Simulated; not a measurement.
# C2H7GaO: molecular dynamics (part 1 of 4)

C2H7GaO, computed with RKS B3LYP/def2-SVP.

It belongs to a series of runs on one base structure; here: dynamics from the highest image of the converged band.

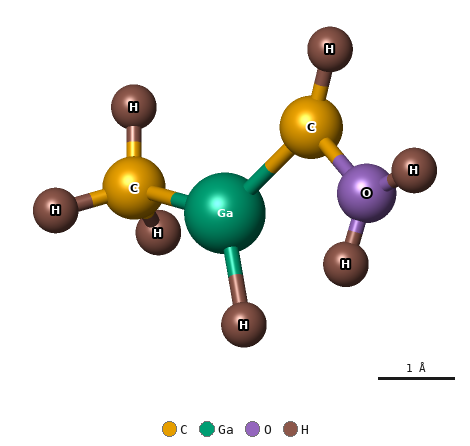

Fig. 1: The starting structure (ball-and-stick view, seen at a tilt). Sticks mark near contacts. Bond lengths as drawn: C–Ga 1.86 to 1.98 Å, C–H 1.09 to 1.10 Å, C–O 1.60 Å, Ga–H 1.62 Å and H–O 0.96 to 0.97 Å.

### The input
```yaml
crystal:
  periodic: [false, false, false]
  atoms:
    - { symbol: C, position_ang: [-0.925601, 2.110305, 0.110326] }
    - { symbol: Ga, position_ang: [-0.435456, 0.194847, 0.081238] }
    - { symbol: C, position_ang: [1.195518, -0.644932, -0.210316] }
    - { symbol: O, position_ang: [0.94218, -2.221486, -0.140828] }
    - { symbol: H, position_ang: [-1.637182, 2.337942, -0.699215] }
    - { symbol: H, position_ang: [-1.409787, 2.37043, 1.065022] }
    - { symbol: H, position_ang: [-0.039124, 2.750167, -0.015733] }
    - { symbol: H, position_ang: [-1.517405, -0.999915, 0.204492] }
    - { symbol: H, position_ang: [0.017176, -2.463942, 0.046904] }
    - { symbol: H, position_ang: [2.282589, -0.560919, -0.200486] }
    - { symbol: H, position_ang: [1.592393, -2.929497, -0.221005] }
basis:
  gaussian: { orbitals: def2-SVP }
hamiltonian:
  xc: b3lyp
md:
  timestep: 0.5
  n_steps: 200
  ensemble: nve
  temperature: 100.0
  initial_velocities: maxwell_boltzmann
  seed: 6442
```

Launch command:
```bash
dft run input.yaml --threads 2 --pin off --max-ram 3072MiB --backend cpu --events-out ev --progress --plain --runs-dir out
```

### Output
```
Engine: dft, aarch64-unknown-linux-gnu
Functional definition: B3LYP
  parameter a0 = 0.2
  parameter ax = 0.72
  parameter ac = 0.81
  exchange = (1 - a0 - ax)*slater_x + ax*b88_x + a0*exact_x
  correlation = (1 - ac)*vwn_rpa_c + ac*lyp_c
1194 factors; integrals over basis functions are off by at most 3.9e-4 eV
mean field evaluation 1: about -56589.6914 eV, gradient 6.9e1 eV
mean field evaluation 2: about -56572.1434 eV, gradient 1.0e2 eV
mean field evaluation 4: about -56600.6158 eV, gradient 6.8e0 eV
mean field evaluation 8: about -56600.7518 eV, gradient 1.3e-1 eV
mean field evaluation 16: about -56600.7519 eV, gradient 1.9e-5 eV
mean field -56600.75186660 eV, -2080.0392657300 hartree, gradient 1.9e-5 eV, S^2 0.000000; 0 other end points of the search recorded, 0 dependent functions left out
the calculation of the forces begins
reference -56600.75211176 eV, -2080.0392747393 hartree; 29, 29 occupied and 80, 80 virtual orbitals, 1194 factors
md step     0: t =     0.00 fs  T =   100.0 K  F+E_penalty+E_count = -56600.75186660 eV  E_kin = 0.116334 eV  conserved = -56600.63553260 eV  (28 SCF iters)
these checks for a lower state are left out or cut short: starts, cluster_reference, orbital_swaps, neighbouring_geometries, increment
1194 factors; integrals over basis functions are off by at most 4.0e-4 eV
mean field -56600.75086521 eV, -2080.0392289295 hartree, gradient 6.1e-5 eV, S^2 0.000000; 0 other end points of the search recorded, 0 dependent functions left out
the calculation of the forces begins
reference -56600.75111040 eV, -2080.0392379403 hartree; 29, 29 occupied and 80, 80 virtual orbitals, 1194 factors
md step     1: t =     0.50 fs  T =    99.2 K  F+E_penalty+E_count = -56600.75086521 eV  E_kin = 0.115351 eV  conserved = -56600.63551451 eV  (27 SCF iters)
[... from here on the SCF iterations and repeated set-up lines of each step are left out, up to the last step ...]
md step     2: t =     1.00 fs  T =    96.7 K  F+E_penalty+E_count = -56600.74798991 eV  E_kin = 0.112528 eV  conserved = -56600.63546228 eV  (27 SCF iters)
md step     3: t =     1.50 fs  T =    93.4 K  F+E_penalty+E_count = -56600.74406760 eV  E_kin = 0.108669 eV  conserved = -56600.63539880 eV  (27 SCF iters)
md step     4: t =     2.00 fs  T =    90.0 K  F+E_penalty+E_count = -56600.74010649 eV  E_kin = 0.104758 eV  conserved = -56600.63534809 eV  (27 SCF iters)
md step     5: t =     2.50 fs  T =    87.3 K  F+E_penalty+E_count = -56600.73691264 eV  E_kin = 0.101585 eV  conserved = -56600.63532737 eV  (26 SCF iters)
md step     6: t =     3.00 fs  T =    85.5 K  F+E_penalty+E_count = -56600.73481839 eV  E_kin = 0.099478 eV  conserved = -56600.63534072 eV  (25 SCF iters)
md step     7: t =     3.50 fs  T =    84.4 K  F+E_penalty+E_count = -56600.73361544 eV  E_kin = 0.098237 eV  conserved = -56600.63537873 eV  (25 SCF iters)
md step     8: t =     4.00 fs  T =    83.6 K  F+E_penalty+E_count = -56600.73270323 eV  E_kin = 0.097281 eV  conserved = -56600.63542223 eV  (26 SCF iters)
md step     9: t =     4.50 fs  T =    82.5 K  F+E_penalty+E_count = -56600.73139223 eV  E_kin = 0.095943 eV  conserved = -56600.63544945 eV  (28 SCF iters)
md step    10: t =     5.00 fs  T =    80.6 K  F+E_penalty+E_count = -56600.72924405 eV  E_kin = 0.093799 eV  conserved = -56600.63544549 eV  (27 SCF iters)
md step    11: t =     5.50 fs  T =    78.1 K  F+E_penalty+E_count = -56600.72630271 eV  E_kin = 0.090893 eV  conserved = -56600.63540977 eV  (27 SCF iters)
md step    12: t =     6.00 fs  T =    75.4 K  F+E_penalty+E_count = -56600.72310448 eV  E_kin = 0.087747 eV  conserved = -56600.63535712 eV  (27 SCF iters)
md step    13: t =     6.50 fs  T =    73.2 K  F+E_penalty+E_count = -56600.72045122 eV  E_kin = 0.085140 eV  conserved = -56600.63531074 eV  (27 SCF iters)
md step    14: t =     7.00 fs  T =    72.0 K  F+E_penalty+E_count = -56600.71905687 eV  E_kin = 0.083767 eV  conserved = -56600.63528989 eV  (27 SCF iters)
md step    15: t =     7.50 fs  T =    72.2 K  F+E_penalty+E_count = -56600.71925248 eV  E_kin = 0.083952 eV  conserved = -56600.63530061 eV  (27 SCF iters)
md step    16: t =     8.00 fs  T =    73.5 K  F+E_penalty+E_count = -56600.72089587 eV  E_kin = 0.085563 eV  conserved = -56600.63533333 eV  (27 SCF iters)
md step    17: t =     8.50 fs  T =    75.8 K  F+E_penalty+E_count = -56600.72351129 eV  E_kin = 0.088140 eV  conserved = -56600.63537098 eV  (28 SCF iters)
md step    18: t =     9.00 fs  T =    78.4 K  F+E_penalty+E_count = -56600.72655215 eV  E_kin = 0.091155 eV  conserved = -56600.63539756 eV  (27 SCF iters)
md step    19: t =     9.50 fs  T =    81.0 K  F+E_penalty+E_count = -56600.72964389 eV  E_kin = 0.094239 eV  conserved = -56600.63540538 eV  (27 SCF iters)
md step    20: t =    10.00 fs  T =    83.6 K  F+E_penalty+E_count = -56600.73270134 eV  E_kin = 0.097305 eV  conserved = -56600.63539610 eV  (28 SCF iters)
md step    21: t =    10.50 fs  T =    86.4 K  F+E_penalty+E_count = -56600.73590121 eV  E_kin = 0.100524 eV  conserved = -56600.63537756 eV  (27 SCF iters)
md step    22: t =    11.00 fs  T =    89.6 K  F+E_penalty+E_count = -56600.73955781 eV  E_kin = 0.104199 eV  conserved = -56600.63535881 eV  (27 SCF iters)
md step    23: t =    11.50 fs  T =    93.4 K  F+E_penalty+E_count = -56600.74397855 eV  E_kin = 0.108632 eV  conserved = -56600.63534609 eV  (28 SCF iters)
md step    24: t =    12.00 fs  T =    98.0 K  F+E_penalty+E_count = -56600.74936449 eV  E_kin = 0.114024 eV  conserved = -56600.63534039 eV  (27 SCF iters)
md step    25: t =    12.50 fs  T =   103.5 K  F+E_penalty+E_count = -56600.75578814 eV  E_kin = 0.120450 eV  conserved = -56600.63533784 eV  (27 SCF iters)
md step    26: t =    13.00 fs  T =   109.9 K  F+E_penalty+E_count = -56600.76324289 eV  E_kin = 0.127907 eV  conserved = -56600.63533590 eV  (27 SCF iters)
md step    27: t =    13.50 fs  T =   117.2 K  F+E_penalty+E_count = -56600.77170845 eV  E_kin = 0.136377 eV  conserved = -56600.63533155 eV  (26 SCF iters)
md step    28: t =    14.00 fs  T =   125.4 K  F+E_penalty+E_count = -56600.78119478 eV  E_kin = 0.145868 eV  conserved = -56600.63532673 eV  (27 SCF iters)
md step    29: t =    14.50 fs  T =   134.4 K  F+E_penalty+E_count = -56600.79171740 eV  E_kin = 0.156389 eV  conserved = -56600.63532839 eV  (28 SCF iters)
md step    30: t =    15.00 fs  T =   144.3 K  F+E_penalty+E_count = -56600.80321623 eV  E_kin = 0.167874 eV  conserved = -56600.63534179 eV  (26 SCF iters)
md step    31: t =    15.50 fs  T =   154.8 K  F+E_penalty+E_count = -56600.81548982 eV  E_kin = 0.180123 eV  conserved = -56600.63536688 eV  (26 SCF iters)
md step    32: t =    16.00 fs  T =   165.7 K  F+E_penalty+E_count = -56600.82821408 eV  E_kin = 0.192818 eV  conserved = -56600.63539561 eV  (26 SCF iters)
md step    33: t =    16.50 fs  T =   176.8 K  F+E_penalty+E_count = -56600.84107058 eV  E_kin = 0.205654 eV  conserved = -56600.63541645 eV  (26 SCF iters)
md step    34: t =    17.00 fs  T =   187.8 K  F+E_penalty+E_count = -56600.85391644 eV  E_kin = 0.218494 eV  conserved = -56600.63542219 eV  (26 SCF iters)
md step    35: t =    17.50 fs  T =   199.0 K  F+E_penalty+E_count = -56600.86688040 eV  E_kin = 0.231465 eV  conserved = -56600.63541535 eV  (26 SCF iters)
md step    36: t =    18.00 fs  T =   210.5 K  F+E_penalty+E_count = -56600.88030737 eV  E_kin = 0.244900 eV  conserved = -56600.63540705 eV  (27 SCF iters)
md step    37: t =    18.50 fs  T =   222.8 K  F+E_penalty+E_count = -56600.89457146 eV  E_kin = 0.259161 eV  conserved = -56600.63541016 eV  (27 SCF iters)
md step    38: t =    19.00 fs  T =   235.9 K  F+E_penalty+E_count = -56600.90986103 eV  E_kin = 0.274429 eV  conserved = -56600.63543213 eV  (27 SCF iters)
md step    39: t =    19.50 fs  T =   249.8 K  F+E_penalty+E_count = -56600.92604710 eV  E_kin = 0.290576 eV  conserved = -56600.63547156 eV  (27 SCF iters)
md step    40: t =    20.00 fs  T =   264.0 K  F+E_penalty+E_count = -56600.94268778 eV  E_kin = 0.307168 eV  conserved = -56600.63552025 eV  (27 SCF iters)
md step    41: t =    20.50 fs  T =   278.1 K  F+E_penalty+E_count = -56600.95914276 eV  E_kin = 0.323575 eV  conserved = -56600.63556809 eV  (27 SCF iters)
md step    42: t =    21.00 fs  T =   291.5 K  F+E_penalty+E_count = -56600.97472678 eV  E_kin = 0.339120 eV  conserved = -56600.63560684 eV  (27 SCF iters)
md step    43: t =    21.50 fs  T =   303.6 K  F+E_penalty+E_count = -56600.98883879 eV  E_kin = 0.353205 eV  conserved = -56600.63563356 eV  (27 SCF iters)
md step    44: t =    22.00 fs  T =   314.1 K  F+E_penalty+E_count = -56601.00102788 eV  E_kin = 0.365382 eV  conserved = -56600.63564613 eV  (27 SCF iters)
md step    45: t =    22.50 fs  T =   322.7 K  F+E_penalty+E_count = -56601.01101331 eV  E_kin = 0.375366 eV  conserved = -56600.63564778 eV  (28 SCF iters)
md step    46: t =    23.00 fs  T =   329.2 K  F+E_penalty+E_count = -56601.01865370 eV  E_kin = 0.383010 eV  conserved = -56600.63564350 eV  (27 SCF iters)
md step    47: t =    23.50 fs  T =   333.7 K  F+E_penalty+E_count = -56601.02388710 eV  E_kin = 0.388248 eV  conserved = -56600.63563958 eV  (28 SCF iters)
md step    48: t =    24.00 fs  T =   336.1 K  F+E_penalty+E_count = -56601.02665149 eV  E_kin = 0.391010 eV  conserved = -56600.63564187 eV  (27 SCF iters)
md step    49: t =    24.50 fs  T =   336.2 K  F+E_penalty+E_count = -56601.02681400 eV  E_kin = 0.391161 eV  conserved = -56600.63565257 eV  (28 SCF iters)
md step    50: t =    25.00 fs  T =   333.9 K  F+E_penalty+E_count = -56601.02415242 eV  E_kin = 0.388485 eV  conserved = -56600.63566788 eV  (28 SCF iters)
md step    51: t =    25.50 fs  T =   329.0 K  F+E_penalty+E_count = -56601.01842247 eV  E_kin = 0.382745 eV  conserved = -56600.63567795 eV  (27 SCF iters)
md step    52: t =    26.00 fs  T =   321.3 K  F+E_penalty+E_count = -56601.00950930 eV  E_kin = 0.373839 eV  conserved = -56600.63567015 eV  (28 SCF iters)
md step    53: t =    26.50 fs  T =   311.2 K  F+E_penalty+E_count = -56600.99761040 eV  E_kin = 0.361975 eV  conserved = -56600.63563541 eV  (27 SCF iters)
md step    54: t =    27.00 fs  T =   299.0 K  F+E_penalty+E_count = -56600.98335567 eV  E_kin = 0.347781 eV  conserved = -56600.63557464 eV  (28 SCF iters)
md step    55: t =    27.50 fs  T =   285.6 K  F+E_penalty+E_count = -56600.96777476 eV  E_kin = 0.332275 eV  conserved = -56600.63550020 eV  (27 SCF iters)
md step    56: t =    28.00 fs  T =   272.2 K  F+E_penalty+E_count = -56600.95209185 eV  E_kin = 0.316660 eV  conserved = -56600.63543213 eV  (28 SCF iters)
md step    57: t =    28.50 fs  T =   259.6 K  F+E_penalty+E_count = -56600.93741562 eV  E_kin = 0.302027 eV  conserved = -56600.63538827 eV  (28 SCF iters)
md step    58: t =    29.00 fs  T =   248.5 K  F+E_penalty+E_count = -56600.92445916 eV  E_kin = 0.289082 eV  conserved = -56600.63537742 eV  (28 SCF iters)
md step    59: t =    29.50 fs  T =   239.0 K  F+E_penalty+E_count = -56600.91340650 eV  E_kin = 0.278011 eV  conserved = -56600.63539546 eV  (28 SCF iters)
md step    60: t =    30.00 fs  T =   230.8 K  F+E_penalty+E_count = -56600.90397834 eV  E_kin = 0.268550 eV  conserved = -56600.63542799 eV  (27 SCF iters)
md step    61: t =    30.50 fs  T =   223.7 K  F+E_penalty+E_count = -56600.89565801 eV  E_kin = 0.260201 eV  conserved = -56600.63545660 eV  (28 SCF iters)
md step    62: t =    31.00 fs  T =   217.1 K  F+E_penalty+E_count = -56600.88798001 eV  E_kin = 0.252513 eV  conserved = -56600.63546688 eV  (28 SCF iters)
md step    63: t =    31.50 fs  T =   210.9 K  F+E_penalty+E_count = -56600.88076552 eV  E_kin = 0.245313 eV  conserved = -56600.63545285 eV  (28 SCF iters)
md step    64: t =    32.00 fs  T =   205.3 K  F+E_penalty+E_count = -56600.87422170 eV  E_kin = 0.238804 eV  conserved = -56600.63541816 eV  (28 SCF iters)
md step    65: t =    32.50 fs  T =   200.7 K  F+E_penalty+E_count = -56600.86887392 eV  E_kin = 0.233497 eV  conserved = -56600.63537688 eV  (28 SCF iters)
md step    66: t =    33.00 fs  T =   197.7 K  F+E_penalty+E_count = -56600.86534853 eV  E_kin = 0.230002 eV  conserved = -56600.63534698 eV  (28 SCF iters)
md step    67: t =    33.50 fs  T =   196.6 K  F+E_penalty+E_count = -56600.86409171 eV  E_kin = 0.228748 eV  conserved = -56600.63534352 eV  (28 SCF iters)
md step    68: t =    34.00 fs  T =   197.5 K  F+E_penalty+E_count = -56600.86513407 eV  E_kin = 0.229763 eV  conserved = -56600.63537155 eV  (28 SCF iters)
md step    69: t =    34.50 fs  T =   199.9 K  F+E_penalty+E_count = -56600.86800627 eV  E_kin = 0.232582 eV  conserved = -56600.63542406 eV  (28 SCF iters)
md step    70: t =    35.00 fs  T =   203.2 K  F+E_penalty+E_count = -56600.87184913 eV  E_kin = 0.236365 eV  conserved = -56600.63548371 eV  (29 SCF iters)
md step    71: t =    35.50 fs  T =   206.4 K  F+E_penalty+E_count = -56600.87568385 eV  E_kin = 0.240154 eV  conserved = -56600.63552962 eV  (29 SCF iters)
md step    72: t =    36.00 fs  T =   209.0 K  F+E_penalty+E_count = -56600.87873855 eV  E_kin = 0.243193 eV  conserved = -56600.63554585 eV  (28 SCF iters)
md step    73: t =    36.50 fs  T =   210.8 K  F+E_penalty+E_count = -56600.88070458 eV  E_kin = 0.245178 eV  conserved = -56600.63552656 eV  (28 SCF iters)
md step    74: t =    37.00 fs  T =   211.8 K  F+E_penalty+E_count = -56600.88182943 eV  E_kin = 0.246351 eV  conserved = -56600.63547886 eV  (28 SCF iters)
md step    75: t =    37.50 fs  T =   212.7 K  F+E_penalty+E_count = -56600.88280907 eV  E_kin = 0.247389 eV  conserved = -56600.63541991 eV  (28 SCF iters)
md step    76: t =    38.00 fs  T =   214.2 K  F+E_penalty+E_count = -56600.88452086 eV  E_kin = 0.249150 eV  conserved = -56600.63537093 eV  (29 SCF iters)
md step    77: t =    38.50 fs  T =   216.9 K  F+E_penalty+E_count = -56600.88769618 eV  E_kin = 0.252348 eV  conserved = -56600.63534860 eV  (29 SCF iters)
md step    78: t =    39.00 fs  T =   221.2 K  F+E_penalty+E_count = -56600.89266322 eV  E_kin = 0.257305 eV  conserved = -56600.63535783 eV  (29 SCF iters)
md step    79: t =    39.50 fs  T =   226.8 K  F+E_penalty+E_count = -56600.89926587 eV  E_kin = 0.263875 eV  conserved = -56600.63539076 eV  (29 SCF iters)
md step    80: t =    40.00 fs  T =   233.4 K  F+E_penalty+E_count = -56600.90698346 eV  E_kin = 0.271553 eV  conserved = -56600.63543064 eV  (28 SCF iters)
md step    81: t =    40.50 fs  T =   240.4 K  F+E_penalty+E_count = -56600.91518323 eV  E_kin = 0.279722 eV  conserved = -56600.63546155 eV  (29 SCF iters)
md step    82: t =    41.00 fs  T =   247.5 K  F+E_penalty+E_count = -56600.92336615 eV  E_kin = 0.287889 eV  conserved = -56600.63547675 eV  (28 SCF iters)
md step    83: t =    41.50 fs  T =   254.3 K  F+E_penalty+E_count = -56600.93127666 eV  E_kin = 0.295796 eV  conserved = -56600.63548080 eV  (28 SCF iters)
md step    84: t =    42.00 fs  T =   260.8 K  F+E_penalty+E_count = -56600.93883317 eV  E_kin = 0.303346 eV  conserved = -56600.63548720 eV  (28 SCF iters)
md step    85: t =    42.50 fs  T =   266.8 K  F+E_penalty+E_count = -56600.94593756 eV  E_kin = 0.310430 eV  conserved = -56600.63550804 eV  (27 SCF iters)
md step    86: t =    43.00 fs  T =   272.3 K  F+E_penalty+E_count = -56600.95230128 eV  E_kin = 0.316755 eV  conserved = -56600.63554619 eV  (27 SCF iters)
md step    87: t =    43.50 fs  T =   276.6 K  F+E_penalty+E_count = -56600.95740230 eV  E_kin = 0.321808 eV  conserved = -56600.63559383 eV  (28 SCF iters)
md step    88: t =    44.00 fs  T =   279.3 K  F+E_penalty+E_count = -56600.96059777 eV  E_kin = 0.324961 eV  conserved = -56600.63563720 eV  (28 SCF iters)
md step    89: t =    44.50 fs  T =   279.9 K  F+E_penalty+E_count = -56600.96132321 eV  E_kin = 0.325659 eV  conserved = -56600.63566393 eV  (28 SCF iters)
md step    90: t =    45.00 fs  T =   278.2 K  F+E_penalty+E_count = -56600.95927053 eV  E_kin = 0.323602 eV  conserved = -56600.63566840 eV  (27 SCF iters)
md step    91: t =    45.50 fs  T =   274.1 K  F+E_penalty+E_count = -56600.95446742 eV  E_kin = 0.318816 eV  conserved = -56600.63565184 eV  (28 SCF iters)
md step    92: t =    46.00 fs  T =   267.9 K  F+E_penalty+E_count = -56600.94724855 eV  E_kin = 0.311628 eV  conserved = -56600.63562059 eV  (27 SCF iters)
md step    93: t =    46.50 fs  T =   260.1 K  F+E_penalty+E_count = -56600.93815549 eV  E_kin = 0.302574 eV  conserved = -56600.63558176 eV  (28 SCF iters)
md step    94: t =    47.00 fs  T =   251.2 K  F+E_penalty+E_count = -56600.92782322 eV  E_kin = 0.292283 eV  conserved = -56600.63553990 eV  (28 SCF iters)
md step    95: t =    47.50 fs  T =   241.9 K  F+E_penalty+E_count = -56600.91689915 eV  E_kin = 0.281399 eV  conserved = -56600.63550008 eV  (28 SCF iters)
md step    96: t =    48.00 fs  T =   232.5 K  F+E_penalty+E_count = -56600.90599245 eV  E_kin = 0.270530 eV  conserved = -56600.63546272 eV  (27 SCF iters)
md step    97: t =    48.50 fs  T =   223.7 K  F+E_penalty+E_count = -56600.89566403 eV  E_kin = 0.260235 eV  conserved = -56600.63542856 eV  (27 SCF iters)
md step    98: t =    49.00 fs  T =   215.8 K  F+E_penalty+E_count = -56600.88642583 eV  E_kin = 0.251028 eV  conserved = -56600.63539821 eV  (28 SCF iters)
md step    99: t =    49.50 fs  T =   209.2 K  F+E_penalty+E_count = -56600.87874101 eV  E_kin = 0.243368 eV  conserved = -56600.63537251 eV  (27 SCF iters)
md step   100: t =    50.00 fs  T =   204.3 K  F+E_penalty+E_count = -56600.87301125 eV  E_kin = 0.237656 eV  conserved = -56600.63535480 eV  (27 SCF iters)
md step   101: t =    50.50 fs  T =   201.3 K  F+E_penalty+E_count = -56600.86952949 eV  E_kin = 0.234180 eV  conserved = -56600.63534979 eV  (28 SCF iters)
md step   102: t =    51.00 fs  T =   200.3 K  F+E_penalty+E_count = -56600.86839654 eV  E_kin = 0.233033 eV  conserved = -56600.63536331 eV  (27 SCF iters)
md step   103: t =    51.50 fs  T =   201.2 K  F+E_penalty+E_count = -56600.86942185 eV  E_kin = 0.234023 eV  conserved = -56600.63539862 eV  (29 SCF iters)
md step   104: t =    52.00 fs  T =   203.4 K  F+E_penalty+E_count = -56600.87206753 eV  E_kin = 0.236615 eV  conserved = -56600.63545221 eV  (28 SCF iters)
md step   105: t =    52.50 fs  T =   206.3 K  F+E_penalty+E_count = -56600.87549641 eV  E_kin = 0.239983 eV  conserved = -56600.63551354 eV  (29 SCF iters)
md step   106: t =    53.00 fs  T =   209.0 K  F+E_penalty+E_count = -56600.87873306 eV  E_kin = 0.243165 eV  conserved = -56600.63556815 eV  (29 SCF iters)
```

Time and hardware: the B3LYP/def2-SVP dynamics run behind this (11 atoms in its input) took 9.4 min (wall time) on 2 threads of Arm Neoverse V1, with a peak memory of 0.24 GiB. The host was shared, so the time is rough. The program was a development build.
